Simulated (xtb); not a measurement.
**Run report: CH3FOS2Si, frequency calculation**

CH3FOS2Si, computed with GFN2-xTB (xtb 6.7.1 later snapshot).

The geometry was optimised with GFN2-xTB.

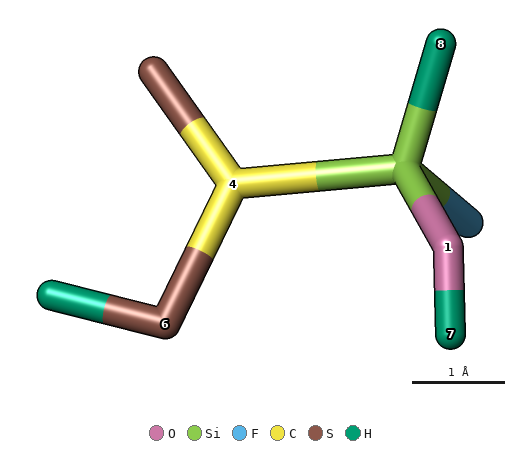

The structure as given in the input (stick view, seen at a tilt; atoms are numbered from 1 in the order of the input).

### Results in brief

| quantity | value |
| --- | --- |
| outcome | converged |
| electrons treated | 36 |
| total energy | −20.769061 hartree |
| dispersion energy | −0.007727 hartree |
| basis functions | 45 |
| HOMO | −9.91 eV |
| LUMO | −8.54 eV |
| zero-point energy | 0.039830 hartree |
| dipole moment | 2.59 D |
| wavenumbers, lowest and highest | 18 and 3638 cm⁻¹ |
| hardware | 1 thread of Arm Neoverse V1, 24 GiB of memory available, shared host |
| wall time | 2.3 s |
| peak memory | 0.071 GiB |

### Input file (mol.xyz)
```
9
start
O      1.822071    -0.841212     0.098931
Si     0.284974    -1.014824    -0.329998
F     -0.449176    -1.967854     0.739147
C     -0.691068     0.619185    -0.250224
S     -1.921073     0.933290    -1.276991
S     -0.213518     1.772074     0.972066
H      2.117169    -0.642997     0.985249
H      0.269357    -1.606184    -1.639775
H     -1.130335     2.702320     0.684494
```

Run as:
```bash
xtb mol.xyz --raman --hess --ptb -u 0 > mol.out
```

### Output
```
* xtb version 6.7.1
   ID    Z sym.   atoms
    1    8 O      1
    2   14 Si     2
    3    9 F      3
    4    6 C      4
    5   16 S      5, 6
    6    1 H      7-9

           -------------------------------------------------
          |                Calculation Setup                |
           -------------------------------------------------

          program call               : xtb mol.xyz --raman --hess --ptb -u 0
          coordinate file            : mol.xyz
          omp threads                :                     1

           -------------------------------------------------
          |                 G F N 2 - x T B                 |
           -------------------------------------------------

      * Hamiltonian:
        H0-scaling (s, p, d)           1.850000    2.230000    2.230000
        zeta-weighting                 0.500000
      * Dispersion:
        s8                             2.700000
        a1                             0.520000
        a2                             5.000000
        s9                             5.000000
      * Repulsion:
        kExp                           1.500000    1.000000
        rExp                           1.000000
      * Coulomb:
        alpha                          2.000000
        third order                    shell-resolved
        anisotropic                    true
        a3                             3.000000
        a5                             4.000000
        cn-shift                       1.200000
        cn-exp                         4.000000
        max-rad                        5.000000

          ...................................................
          :                      SETUP                      :
          :.................................................:
          :  # basis functions                  45          :
          :  # atomic orbitals                  42          :
          :  # shells                           18          :
          :  # electrons                        36          :
          :  max. iterations                   250          :
          :  Hamiltonian                  GFN2-xTB          :
          :  restarted?                      false          :
          :  GBSA solvation                  false          :
          :  PC potential                    false          :
          :  electronic temp.          300.0000000     K    :
          :  accuracy                    1.0000000          :
          :  -> integral cutoff          0.2500000E+02      :
          :  -> integral neglect         0.1000000E-07      :
          :  -> SCF convergence          0.1000000E-05 Eh   :
          :  -> wf. convergence          0.1000000E-03 e    :
          :  Broyden damping             0.4000000          :
          :  net charge                          0          :
          :  unpaired electrons                  0          :
          ...................................................

 iter      E             dE          RMSdq      gap      omega  full diag
   1    -20.8134339 -0.208134E+02  0.715E+00    2.07       0.0  T
   2    -20.8617444 -0.483106E-01  0.421E+00    1.35       1.0  T
   3    -20.8465068  0.152376E-01  0.295E+00    1.86       1.0  T
   4    -20.8828038 -0.362970E-01  0.106E+00    1.31       1.0  T
   5    -20.8839259 -0.112211E-02  0.658E-01    1.36       1.0  T
   6    -20.8836571  0.268870E-03  0.316E-01    1.35       1.0  T
   7    -20.8840941 -0.436992E-03  0.114E-01    1.35       1.0  T
   8    -20.8841087 -0.146834E-04  0.460E-02    1.36       1.0  T
   9    -20.8841100 -0.126917E-05  0.180E-02    1.36       1.9  T
  10    -20.8841106 -0.549257E-06  0.519E-03    1.36       6.4  T
  11    -20.8841106 -0.446054E-07  0.195E-03    1.36      17.1  T
  12    -20.8841106 -0.107625E-07  0.398E-04    1.36      83.8  T
  13    -20.8841106 -0.101807E-09  0.134E-04    1.36     248.4  T

   *** convergence criteria satisfied after 13 iterations ***

         #    Occupation            Energy/Eh            Energy/eV
      -------------------------------------------------------------
         1        2.0000           -0.8779991             -23.8916
       ...           ...                  ...                  ...
        12        2.0000           -0.5051290             -13.7453
        13        2.0000           -0.5035820             -13.7032
        14        2.0000           -0.4815023             -13.1023
        15        2.0000           -0.4696648             -12.7802
        16        2.0000           -0.4492707             -12.2253
        17        2.0000           -0.4051782             -11.0255
        18        2.0000           -0.3640078              -9.9052 (HOMO)
        19                         -0.3139767              -8.5437 (LUMO)
        20                         -0.2336801              -6.3588
        21                         -0.1848251              -5.0293
        22                         -0.1757417              -4.7822
        23                         -0.1457108              -3.9650
       ...                                ...                  ...
        42                          0.8893624              24.2008
      -------------------------------------------------------------
                  HL-Gap            0.0500311 Eh            1.3614 eV
             Fermi-level           -0.3389923 Eh           -9.2244 eV

 SCC (total)                   0 d,  0 h,  0 min,  0.009 sec
 SCC setup                      ...        0 min,  0.000 sec (  0.876%)
 Dispersion                     ...        0 min,  0.000 sec (  0.388%)
 classical contributions        ...        0 min,  0.000 sec (  0.084%)
 integral evaluation            ...        0 min,  0.001 sec ( 14.429%)
 iterations                     ...        0 min,  0.005 sec ( 59.454%)
 molecular gradient             ...        0 min,  0.002 sec ( 23.863%)
 printout                       ...        0 min,  0.000 sec (  0.754%)

         :::::::::::::::::::::::::::::::::::::::::::::::::::::
         ::                     SUMMARY                     ::
         :::::::::::::::::::::::::::::::::::::::::::::::::::::
         :: total energy             -20.769060948828 Eh    ::
         :: gradient norm              0.000058300491 Eh/a0 ::
         :: HOMO-LUMO gap              1.361415008311 eV    ::
         ::.................................................::
         :: SCC energy               -20.884101169408 Eh    ::
         :: -> isotropic ES            0.056465525403 Eh    ::
         :: -> anisotropic ES          0.000570540617 Eh    ::
         :: -> anisotropic XC          0.002330170028 Eh    ::
         :: -> dispersion             -0.007727128901 Eh    ::
         :: repulsion energy           0.115040220581 Eh    ::
         :: add. restraining           0.000000000000 Eh    ::
         :: total charge               0.000000000000 e     ::
         :::::::::::::::::::::::::::::::::::::::::::::::::::::

           -------------------------------------------------
          |                Numerical Hessian                |
           -------------------------------------------------
step length          :   0.00500
SCC accuracy         :   0.30000
Hessian scale factor :   1.00000
frozen atoms in %    :   0.00000    0
RMS gradient         :   0.00006
estimated CPU  time      0.01 min
Hessian matrix computed using GFN2-xTB.

           -------------------------------------------------
          |                      P T B                      |
           -------------------------------------------------

                              @@@ @

Calculating vibrational intensities using PTB ...
estimated CPU  time      0.03 min
... done.

writing file <hessian>, containing the non-mass-weighted Hessian matrix in atomic units (Eₕ/Bohr²).

 projected vibrational frequencies (cm⁻¹)
eigval :       -0.00    -0.00     0.00     0.00     0.00     0.00
eigval :       17.56   107.03   127.18   152.78   208.78   282.01
eigval :      294.56   350.52   405.81   464.28   593.51   653.63
eigval :      741.26   787.67   816.45   885.41   968.22  1115.36
eigval :     2377.38  2496.00  3638.12
           -------------------------------------------------
          |                Property Printout                |
           -------------------------------------------------

    * Orbital Energies and Occupations

         #    Occupation            Energy/Eh            Energy/eV
      -------------------------------------------------------------
         1        2.0000           -0.8779986             -23.8916
       ...           ...                  ...                  ...
         6        2.0000           -0.5923741             -16.1193
         7        2.0000           -0.5688441             -15.4790
         8        2.0000           -0.5372840             -14.6202
         9        2.0000           -0.5328305             -14.4991
        10        2.0000           -0.5268482             -14.3363
        11        2.0000           -0.5226329             -14.2216
        12        2.0000           -0.5051284             -13.7452
        13        2.0000           -0.5035815             -13.7031
        14        2.0000           -0.4815020             -13.1023
        15        2.0000           -0.4696643             -12.7802
        16        2.0000           -0.4492703             -12.2253
        17        2.0000           -0.4051782             -11.0255
        18        2.0000           -0.3640081              -9.9052 (HOMO)
        19                         -0.3139764              -8.5437 (LUMO)
        20                         -0.2336797              -6.3587
        21                         -0.1848246              -5.0293
        22                         -0.1757412              -4.7822
        23                         -0.1457104              -3.9650
        24                         -0.1292933              -3.5183
        25                         -0.1125138              -3.0617
        26                         -0.0429235              -1.1680
        27                         -0.0270755              -0.7368
        28                         -0.0235251              -0.6401
        29                         -0.0101243              -0.2755
       ...                                ...                  ...
        42                          0.8893629              24.2008
      -------------------------------------------------------------
                  HL-Gap            0.0500317 Eh            1.3614 eV
             Fermi-level           -0.3389922 Eh           -9.2244 eV

     #   Z          covCN         q      C6AA      α(0)
     1   8          1.576    -0.445    21.790     6.299
     2  14          3.425     0.615   101.791    19.754
     3   9          0.705    -0.258    11.865     4.067
     4   6          2.823    -0.001    28.039     8.676
     5  16          1.242    -0.264   150.773    20.751
     6  16          2.150    -0.145   147.155    20.417
     7   1          0.809     0.334     0.628     1.244
     8   1          0.924    -0.021     3.451     2.905
     9   1          0.922     0.186     1.172     1.693

 Mol. C6AA /au·bohr⁶  :       2620.528783
 Mol. C8AA /au·bohr⁸  :     109145.980200
 Mol. α(0) /au        :         85.807437

Wiberg/Mayer (AO) data.
largest (>0.10) Wiberg bond orders for each atom

 ---------------------------------------------------------------------------
     #   Z sym  total        # sym  WBO       # sym  WBO       # sym  WBO
 ---------------------------------------------------------------------------
     1   8      2.225 --     2      1.236     7      0.863
     2  14      4.054 --     1      1.236     3      1.083     8      0.875
                             4      0.808
     3   9      1.204 --     2      1.083
     4   6      3.902 --     5      1.764     6      1.214     2      0.808
     5  16      2.052 --     4      1.764     6      0.248
     6  16      2.417 --     4      1.214     9      0.946     5      0.248
     7   1      0.889 --     1      0.863
     8   1      1.000 --     2      0.875
     9   1      0.965 --     6      0.946
 ---------------------------------------------------------------------------

Topologies differ in total number of bonds
Writing topology from bond orders to xtbtopo.mol

molecular dipole:
                 x           y           z       tot (Debye)
 q only:        0.964       0.145       0.472
   full:        0.799       0.358       0.524       2.595
molecular quadrupole (traceless):
                xx          xy          yy          xz          yz          zz
 q only:       -2.224      -1.114       2.098      -0.590       4.080       0.126
  q+dip:       -2.564      -1.714       2.094      -0.837       4.098       0.471
   full:       -2.180      -1.852       2.206      -0.487       3.686      -0.025

           -------------------------------------------------
          |               Frequency Printout                |
           -------------------------------------------------
 projected vibrational frequencies (cm⁻¹)
eigval :       -0.00    -0.00     0.00     0.00     0.00     0.00
eigval :       17.56   107.03   127.18   152.78   208.78   282.01
eigval :      294.56   350.52   405.81   464.28   593.51   653.63
eigval :      741.26   787.67   816.45   885.41   968.22  1115.36
eigval :     2377.38  2496.00  3638.12
 reduced masses (amu)
    1:     15.98    2:     12.32    3:     13.46    4:     14.57    5:     13.57    6:     14.49
    7:     10.12    8:      6.02    9:      7.11   10:      1.37   11:      9.65   12:      6.91
   13:      5.29   14:      2.21   15:      1.75   16:      8.53   17:      1.12   18:      1.15
   19:      1.39   20:      1.92   21:      3.47   22:      3.50   23:     10.78   24:      7.27
   25:      1.04   26:      1.04   27:      1.07
 IR intensities (km·mol⁻¹)
    1:      0.08    2:      1.20    3:      0.19    4:      0.38    5:      0.14    6:      0.19
    7:      0.24    8:      1.63    9:      4.13   10:     90.40   11:     25.62   12:     88.84
   13:     54.96   14:     40.78   15:      2.92   16:     36.28   17:     91.79   18:    126.52
   19:    229.00   20:     32.33   21:    180.27   22:    153.52   23:    293.12   24:     77.65
   25:      4.29   26:     82.10   27:    105.07
 Raman intensities (Ä⁴*amu⁻¹)
    1:      0.24    2:      3.78    3:      0.16    4:      0.50    5:      0.54    6:      0.49
    7:      1.87    8:      0.75    9:      2.96   10:      2.28   11:      2.35   12:      2.88
Molecule has no symmetry elements
It seems to be the C1 point group
   13:      2.69   14:      6.87   15:      3.44   16:     21.84   17:      6.23   18:      6.15
   19:      5.41   20:     15.81   21:      9.48   22:      8.63   23:      4.71   24:     15.72
   25:    115.85   26:    149.63   27:     93.70
 output can be read by thermo (or use thermo option).
 writing <g98.out> molden fake output.
 recommended (thermochemical) frequency scaling factor: 1.0
           -------------------------------------------------
          |             Thermodynamic Functions             |
           -------------------------------------------------

c1  symmetry found (for desy threshold:  0.10E+00) used in thermo

          ...................................................
          :                      SETUP                      :
          :.................................................:
          :  # frequencies                          21      :
          :  # imaginary freq.                       0      :
          :  linear?                             false      :
          :  only rotor calc.                    false      :
          :  symmetry                               c1      :
          :  rotational number                       1      :
          :  scaling factor                  1.0000000      :
          :  rotor cutoff                   50.0000000 cm⁻¹ :
          :  imag. cutoff                  -20.0000000 cm⁻¹ :
          :.................................................:

    mode    ω/cm⁻¹     T·S(HO)/kcal·mol⁻¹    T·S(FR)/kcal·mol⁻¹   T·S(vib)
   ------------------------------------------------------------------------
       1     17.56    -2.05504 (  1.50%)    -1.36575 ( 98.50%)    -1.37608
       2    107.03    -0.99050 ( 95.45%)    -0.83097 (  4.55%)    -0.98325
       3    127.18    -0.89096 ( 97.67%)    -0.77988 (  2.33%)    -0.88836
       4    152.78    -0.78632 ( 98.87%)    -0.72557 (  1.13%)    -0.78563
       5    208.78    -0.61250 ( 99.67%)    -0.63308 (  0.33%)    -0.61256
       6    282.01    -0.45362 ( 99.90%)    -0.54403 (  0.10%)    -0.45371
       7    294.56    -0.43160 ( 99.92%)    -0.53113 (  0.08%)    -0.43168
   ------------------------------------------------------------------------

   temp. (K)  partition function   enthalpy   heat capacity  entropy
                                   cal/mol     cal/K/mol   cal/K/mol   J/K/mol
 298.15  VIB   695.                 3735.954     21.496     23.225
         ROT  0.469E+06              888.727      2.981     28.930
         INT  0.326E+09             4624.681     24.477     52.154
         TR   0.519E+26             1481.212      4.968     40.768
         TOT                        6105.8936    29.4450    92.9226   388.7882

       T/K    H(0)-H(T)+PV         H(T)/Eh          T*S/Eh         G(T)/Eh
   ------------------------------------------------------------------------
    298.15    0.973036E-02    0.495607E-01    0.441505E-01    0.541019E-02
   ------------------------------------------------------------------------

         :::::::::::::::::::::::::::::::::::::::::::::::::::::
         ::                  THERMODYNAMIC                  ::
         :::::::::::::::::::::::::::::::::::::::::::::::::::::
         :: total free energy         -20.763650763357 Eh   ::
         ::.................................................::
         :: total energy              -20.769060948856 Eh   ::
         :: zero point energy           0.039830354248 Eh   ::
         :: G(RRHO) w/o ZPVE           -0.034420168749 Eh   ::
         :: G(RRHO) contrib.            0.005410185499 Eh   ::
         :::::::::::::::::::::::::::::::::::::::::::::::::::::

           -------------------------------------------------
          | TOTAL ENERGY              -20.769060948856 Eh   |
          | TOTAL ENTHALPY            -20.719500233859 Eh   |
          | TOTAL FREE ENERGY         -20.763650763357 Eh   |
          | GRADIENT NORM               0.000058466238 Eh/α |
          | HOMO-LUMO GAP               1.361430777067 eV   |
           -------------------------------------------------

------------------------------------------------------------------------
------------------------------------------------------------------------
 total:
 *  cpu-time:     0 d,  0 h,  0 min,  2.226 sec
 * ratio c/w:     1.000 speedup
 SCF:
 *  cpu-time:     0 d,  0 h,  0 min,  0.009 sec
 * ratio c/w:     1.000 speedup
 analytical hessian:
 *  cpu-time:     0 d,  0 h,  0 min,  2.209 sec
 * ratio c/w:     1.000 speedup
```

### Standard error
```
normal termination of xtb
```

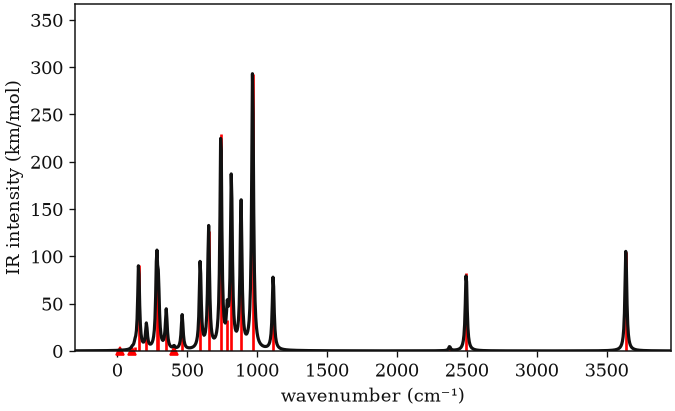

Harmonic infrared spectrum, unscaled: sticks (degenerate modes added up, dark ones marked on the axis) with a Lorentzian envelope of 16 cm⁻¹ full width, scaled to the tallest stick. 21 modes from 18 to 3638 cm⁻¹, none imaginary. The strongest line is at 968 cm⁻¹ (293 km/mol).

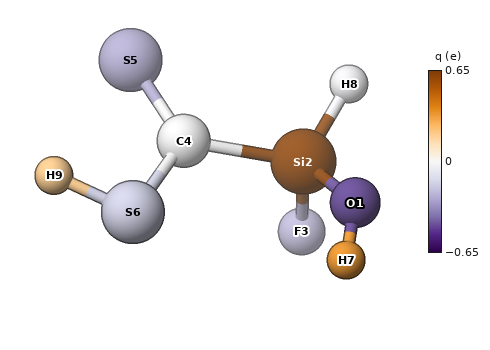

Mulliken charges, as the colour of each atom (ball-and-stick view, seen at a tilt; atoms are numbered from 1 in the order of the input). By element: O −0.44, Si +0.61, F −0.26, C 0.00, S −0.26 to −0.14 and H −0.02 to +0.33 e.
